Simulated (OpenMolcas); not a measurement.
# C2F4O (trifluoroacetyl fluoride): a chain of runs

We compute a single-point energy (HF/ANO-RCC-MB), then the energy (CASSCF(2,2)/ANO-RCC-VDZP), then an energy scan (CASPT2(2,2)/ANO-RCC-VDZP), then an energy scan (SC-NEVPT2(2,2)/ANO-RCC-VDZP), then the energy along one coordinate (MC-PDFT[tPBE](2,2)/ANO-RCC-VDZP) of C2F4O (trifluoroacetyl fluoride). 

Program for the calculation: OpenMolcas 26.06.

## Step 1: Starting point

C2F4O has 7 atoms, charge 0, and is taken as a singlet. SMILES: `O=C(F)C(F)(F)F`. Geometry: relaxed at PBE0-D4/def2-TZVP.

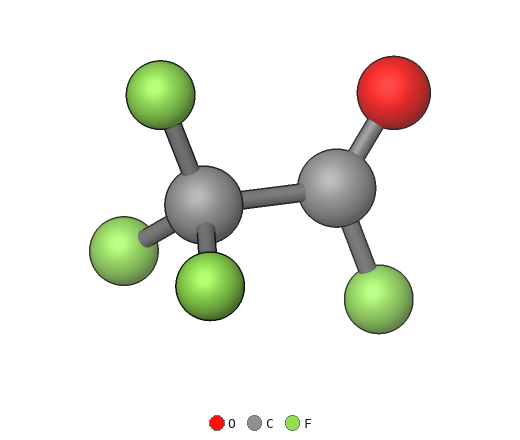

Viewed from a chosen angle; oxygen red, carbon grey, fluorine green.

## Step 2: A single-point energy at HF/ANO-RCC-MB (DKH2) (run 1)

input.xyz reads:

```xyz
7

O      1.061180    -1.396170     0.701140
C      0.088980    -0.798110     0.435150
F     -1.136840    -1.201010     0.739860
C      0.018150     0.551850    -0.306440
F     -0.697880     0.418270    -1.418740
F     -0.564330     1.461580     0.468830
F      1.230750     0.963590    -0.619810
```

step1.inp reads:

```
&GATEWAY
  Coord
  input.xyz
  Basis
  ANO-RCC-MB
  Group
  NoSym

&SEWARD

&SCF
  PrOrbitals
  0

&LOCALISATION
  Occupied
  Freeze
  Pipek-Mezey

&LOCALISATION
  FileOrb
  $Project.LocOrb
  Virtual
  Pipek-Mezey
```

Launch:

```
$ export MOLCAS_MEM=1860
$ pymolcas step1.inp > step1.log
```

Standard output:

```text
--- Start Module: gateway ---
[...]
--- Stop Module: gateway /rc=_RC_ALL_IS_WELL_ ---
[...]
      Basis functions           35
[...]
       Convergence after  11 Iterations
[...]
::    Total SCF energy                               -548.3873079349
[...]
      Total spin, S                                     0.0000000000
[...]
      Total electronic charge=   56.000000
      Total            charge=   -0.000000
[...]
      Dipole Moment (debye):
      Origin of the operator (angstrom)=   -0.0339    0.0510   -0.0259
                   X= -3.2932E-01               Y=  1.6690E-01               Z= -7.1533E-02           Total=  3.7607E-01
      Quadrupole Moment (debye*angstrom):
[...]
--- Start Module: localisation ---
[...]
--- Stop Module: localisation /rc=_RC_ALL_IS_WELL_ ---
--- Start Module: localisation ---
[...]
--- Stop Module: localisation /rc=_RC_ALL_IS_WELL_ ---
[...]
```

Wall time 4.5 s (1 thread of Arm Neoverse V1, shared host); peak memory 0.41 GiB.

## Step 3: A single-point energy at CASSCF(2,2)/ANO-RCC-VDZP (DKH2, RICD fitting) (run 2)

input.xyz is that of step 2.

step2.input reads:

```
>>> EXPORT MOLCAS_PRINT=2
&GATEWAY
Coord=input.xyz
Basis=ANO-RCC-MB
Group=NoSym
&SEWARD
&RASSCF
FileOrb=$CurrDir/step1.LocOrb
Alter=2
1 15 28
1 29 34
Spin=1
Nactel=2 0 0
Inactive=27
Ras2=2
OrbListing=Nothing
>>> COPY $Project.RunFile RUNFIL1
>>> COPY $Project.RasOrb INPORB
&GATEWAY
Coord=input.xyz
Basis=ANO-RCC-VDZP
Group=NoSym
RICD
&SEWARD
>>> COPY $Project.RunFile RUNFIL2
&EXPBAS
&RASSCF
FileOrb=$Project.ExpOrb
Spin=1
Nactel=2 0 0
Inactive=27
Ras2=2
OrbListing=Nothing
```

Launch:

```
$ export MOLCAS_MEM=1860
$ pymolcas step2.input > step2.log
```

Standard output:

```text
--- Start Module: gateway ---
[...]
--- Stop Module: gateway /rc=_RC_ALL_IS_WELL_ ---
[...]
      Basis functions           35
[...]
      Number of active orbitals                  2
[...]
      Spin quantum number                      0.0
[...]
      Active orbitals                            2
[...]
      Number of CSFs                             3
[...]
      Number of root(s) required                 1
[...]
      Convergence after 10 iterations
[...]
      printout of CI-coefficients larger than  0.05 for root  1
      energy=    -548.405750
      conf/sym  11     Coeff  Weight
             1  20   0.99471 0.98944
             3  02  -0.10274 0.01056
      Natural orbitals and occupation numbers for root  1
      sym 1:   1.978887   0.021113
      ************************************************************************************************************************
      *                                                    Final results                                                     *
[...]
::    RASSCF root number  1 Total energy:   -548.40574977
[...]
      Basis functions           98
[...]
--- Start Module: expbas ---
[...]
--- Stop Module: expbas /rc=_RC_ALL_IS_WELL_ ---
--- Start Module: rasscf ---
[...]
      Convergence after 15 iterations
[...]
      Natural orbitals and occupation numbers for root  1
      sym 1:   1.980291   0.019709
      ************************************************************************************************************************
      *                                                    Final results                                                     *
[...]
::    RASSCF root number  1 Total energy:   -549.01193090
[...]
      Total electronic charge=   56.000000
      Total            charge=   -0.000000
[...]
      Dipole Moment (debye):
      Origin of the operator (angstrom)=   -0.0339    0.0510   -0.0259
                   X= -6.1548E-01               Y=  3.2481E-01               Z= -1.4006E-01           Total=  7.0988E-01
      Quadrupole Moment (debye*angstrom):
[...]
--- Stop Module: rasscf /rc=_RC_ALL_IS_WELL_ ---
[...]
```

It took 15 s on 1 thread of Arm Neoverse V1, shared host; peak memory 0.41 GiB.

## Step 4: The energy along one coordinate at CASPT2(2,2)/ANO-RCC-VDZP (DKH2, RICD fitting, ipea shift 0.25 Eh, pt2 variant SS) (run 3)

step3.inp reads:

```
>>> COPY $CurrDir/step2.RasOrb $Project.RasOrb
>>> ForEach K in (1, 2, 3, 4, 5, 6, 7, 8, 9)

&gateway
 coord=$CurrDir/point$K.xyz
 basis=ANO-RCC-VDZP
 group=NoSym
 ricd

&seward

&rasscf
 fileorb=$Project.RasOrb
 spin=1
 nactel=2 0 0
 inactive=27
 ras2=2
 orblisting=Nothing

&caspt2
 imaginary=0.2
 frozen=7
>>> EndDo
```

Launch:

```
$ export MOLCAS_MEM=1860
$ pymolcas step3.inp > step3.log
```

Standard output:

```text
[...]
      Basis functions           98
[...]
      Number of active orbitals                  2
[...]
      Spin quantum number                      0.0
[...]
      Active orbitals                            2
[...]
      Number of CSFs                             3
[...]
      Number of root(s) required                 1
[...]
      Convergence after 12 iterations
[...]
      Natural orbitals and occupation numbers for root  1
      sym 1:   1.988725   0.011275
      ************************************************************************************************************************
      *                                                    Final results                                                     *
[...]
::    RASSCF root number  1 Total energy:   -548.99588272
[...]
::    CASPT2 Root  1     Total energy:   -550.15736682
[...]
      Convergence after 12 iterations
[...]
      Natural orbitals and occupation numbers for root  1
      sym 1:   1.980276   0.019724
      ************************************************************************************************************************
      *                                                    Final results                                                     *
[...]
      Convergence after 12 iterations
[...]
      Natural orbitals and occupation numbers for root  1
      sym 1:   1.679809   0.320191
      ************************************************************************************************************************
      *                                                    Final results                                                     *
[...]
      Convergence after 20 iterations
[...]
      Natural orbitals and occupation numbers for root  1
      sym 1:   1.409436   0.590564
      ************************************************************************************************************************
      *                                                    Final results                                                     *
[...]
      Convergence after 19 iterations
[...]
      Natural orbitals and occupation numbers for root  1
      sym 1:   1.172692   0.827308
      ************************************************************************************************************************
      *                                                    Final results                                                     *
[...]
::    RASSCF root number  1 Total energy:   -548.85917827
[...]
::    CASPT2 Root  1     Total energy:   -550.00217723
[...]
      Convergence after 32 iterations
[...]
::    RASSCF root number  1 Total energy:   -548.85788739
[...]
::    CASPT2 Root  1     Total energy:   -549.99753612
[...]
```

It took 2 min on 1 thread of Arm Neoverse V1, shared host; peak memory 0.087 GiB.

The scan, from its lowest point:

```csv
F3–C2 (Å),energy (kJ/mol)
1.193,52.7
1.326,0.0
1.458,20.0
1.657,95.8
1.922,209.1
2.254,330.3
2.652,419.2
3.182,460.2
3.977,472.4
```

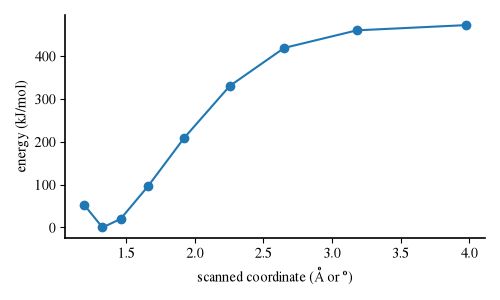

Energy along the scan.

## Step 5: The energy along one coordinate at SC-NEVPT2(2,2)/ANO-RCC-VDZP (DKH2, RICD fitting, pt2 variant SC-NEVPT2) (run 4)

step4.inp reads:

```
* C2F4O NEVPT2
>>> COPY $CurrDir/step2.RasOrb $Project.RasOrb
>>> ForEach K in (1, 2, 3, 4, 5, 6, 7, 8, 9)
&GATEWAY
COORD=$CurrDir/point$K.xyz
BASIS=ANO-RCC-VDZP
GROUP=NoSym
RICD
&SEWARD
&RASSCF
FILEORB=$Project.RasOrb
SPIN=1
NACTEL=2 0 0
INACTIVE=27
RAS2=2
ORBLISTING=Nothing
&CASPT2
SC-NEVPT2
FROZEN=7
>>> EndDo
```

Launch:

```
$ export MOLCAS_MEM=1860
$ pymolcas step4.inp > step4.log
```

Standard output:

```text
[...]
      Basis functions           98
[...]
      Number of active orbitals                  2
[...]
      Spin quantum number                      0.0
[...]
      Active orbitals                            2
[...]
      Number of CSFs                             3
[...]
      Number of root(s) required                 1
[...]
      Convergence after 12 iterations
[...]
      printout of CI-coefficients larger than  0.05 for root  1
      energy=    -548.995883
      conf/sym  11     Coeff  Weight
             1  20   0.99718 0.99436
             3  02  -0.07508 0.00564
      Natural orbitals and occupation numbers for root  1
      sym 1:   1.988725   0.011275
      ************************************************************************************************************************
      *                                                    Final results                                                     *
[...]
::    RASSCF root number  1 Total energy:   -548.99588272
[...]
      E2 (Variational):          -1.1555519495
[...]
::    SC-NEVPT2 Root  1     Total energy:   -550.15134169
[...]
      Convergence after 12 iterations
[...]
      Natural orbitals and occupation numbers for root  1
      sym 1:   1.980276   0.019724
      ************************************************************************************************************************
      *                                                    Final results                                                     *
[...]
      Convergence after 12 iterations
[...]
      Natural orbitals and occupation numbers for root  1
      sym 1:   1.679809   0.320191
      ************************************************************************************************************************
      *                                                    Final results                                                     *
[...]
      Convergence after 20 iterations
[...]
      Natural orbitals and occupation numbers for root  1
      sym 1:   1.409436   0.590564
      ************************************************************************************************************************
      *                                                    Final results                                                     *
[...]
      Convergence after 19 iterations
[...]
::    RASSCF root number  1 Total energy:   -548.85917827
[...]
::    SC-NEVPT2 Root  1     Total energy:   -549.99471764
[...]
      Convergence after 32 iterations
[...]
::    RASSCF root number  1 Total energy:   -548.85788739
[...]
      E2 (Variational):          -1.1327551196
[...]
      Reference weight:           0.76884
[...]
::    SC-NEVPT2 Root  1     Total energy:   -549.99064251
[...]
```

It took 1.8 min on 1 thread of Arm Neoverse V1, shared host; peak memory 0.087 GiB.

The scan, from its lowest point:

```csv
F3–C2 (Å),energy (kJ/mol)
1.193,58.0
1.326,0.0
1.458,16.2
1.657,91.7
1.922,211.0
2.254,341.3
2.652,431.3
3.182,469.2
3.977,479.9
```

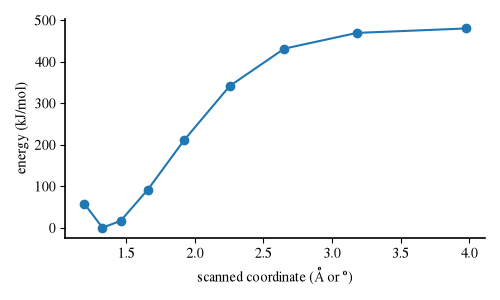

Energy along the scan.

## Step 6: An energy scan at MC-PDFT[tPBE](2,2)/ANO-RCC-VDZP (DKH2, RICD fitting) (run 5)

step5.input reads:

```
>>> COPY $CurrDir/step2.RasOrb $Project.RasOrb
>>> ForEach K in (1, 2, 3, 4, 5, 6, 7, 8, 9)

&GATEWAY
  COORD
  $CurrDir/point$K.xyz
  BASIS
  ANO-RCC-VDZP
  GROUP
  NoSym
  RICD

&SEWARD

&RASSCF
  FILEORB
  $Project.RasOrb
  SPIN
  1
  NACTEL
  2 0 0
  INACTIVE
  27
  RAS2
  2
  ORBLISTING
  Nothing

&MCPDFT
  KSDFT
  T:PBE
>>> EndDo
```

Launch:

```
$ export MOLCAS_MEM=1860
$ pymolcas step5.input > step5.log
```

Standard output:

```text
--- Start Module: gateway ---
[...]
      Basis functions           98
[...]
      Number of active orbitals                  2
[...]
      Spin quantum number                      0.0
[...]
      Active orbitals                            2
[...]
      Number of CSFs                             3
[...]
      Number of root(s) required                 1
[...]
      Convergence after 12 iterations
[...]
      printout of CI-coefficients larger than  0.05 for root  1
      energy=    -548.995883
      conf/sym  11     Coeff  Weight
             1  20   0.99718 0.99436
             3  02  -0.07508 0.00564
      Natural orbitals and occupation numbers for root  1
      sym 1:   1.988725   0.011275
      ************************************************************************************************************************
      *                                                    Final results                                                     *
[...]
::    RASSCF root number  1 Total energy:   -548.99588272
[...]
::    MCPDFT root number  1 Total energy:   -550.86810497
[...]
      Convergence after 12 iterations
[...]
      Natural orbitals and occupation numbers for root  1
      sym 1:   1.980276   0.019724
      ************************************************************************************************************************
      *                                                    Final results                                                     *
[...]
      Convergence after 12 iterations
[...]
      Natural orbitals and occupation numbers for root  1
      sym 1:   1.679809   0.320191
      ************************************************************************************************************************
      *                                                    Final results                                                     *
[...]
      Convergence after 20 iterations
[...]
      Natural orbitals and occupation numbers for root  1
      sym 1:   1.409436   0.590564
      ************************************************************************************************************************
      *                                                    Final results                                                     *
[...]
      Convergence after 19 iterations
[...]
::    RASSCF root number  1 Total energy:   -548.85917827
[...]
::    MCPDFT root number  1 Total energy:   -550.69404176
[...]
      Convergence after 32 iterations
[...]
::    RASSCF root number  1 Total energy:   -548.85788739
[...]
      Total electronic charge=   56.000000
      Total            charge=   -0.000000
[...]
::    MCPDFT root number  1 Total energy:   -550.68974533
[...]
```

It took 1.9 min on 1 thread of Arm Neoverse V1, shared host; peak memory 0.087 GiB.

The scan, from its lowest point:

```csv
F3–C2 (Å),energy (kJ/mol)
1.193,51.7
1.326,0.0
1.458,20.8
1.657,98.4
1.922,217.0
2.254,354.2
2.652,461.6
3.182,508.7
3.977,519.9
```

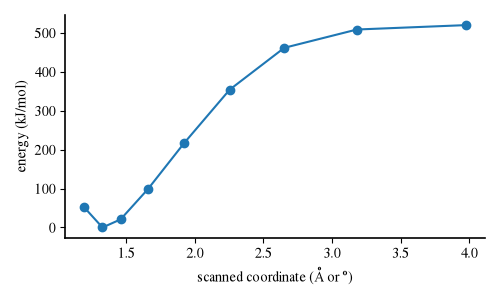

Energy along the scan.

## Step 7: Outcome

```
                                                         quantity          value
                               run 1, HF/ANO-RCC-MB: total energy  -548.38731 Eh
                              run 1, HF/ANO-RCC-MB: dipole moment         0.38 D
                                run 1, HF/ANO-RCC-MB: HOMO energy      -16.41 eV
                                run 1, HF/ANO-RCC-MB: LUMO energy        0.83 eV
                              run 1, HF/ANO-RCC-MB: HOMO–LUMO gap       17.23 eV
                    run 2, CASSCF(2,2)/ANO-RCC-VDZP: total energy  -549.01193 Eh
  run 2, CASSCF(2,2)/ANO-RCC-VDZP: dipole moment (CASSCF density)         0.71 D
       run 3, CASPT2(2,2)/ANO-RCC-VDZP: lowest energy of the scan  -550.17745 Eh
    run 4, SC-NEVPT2(2,2)/ANO-RCC-VDZP: lowest energy of the scan  -550.17343 Eh
run 5, MC-PDFT[tPBE](2,2)/ANO-RCC-VDZP: lowest energy of the scan  -550.88778 Eh
```

What this shows: Mulliken charges (run 1, HF/ANO-RCC-MB) run from -0.34 on O1 to +0.81 on C4.
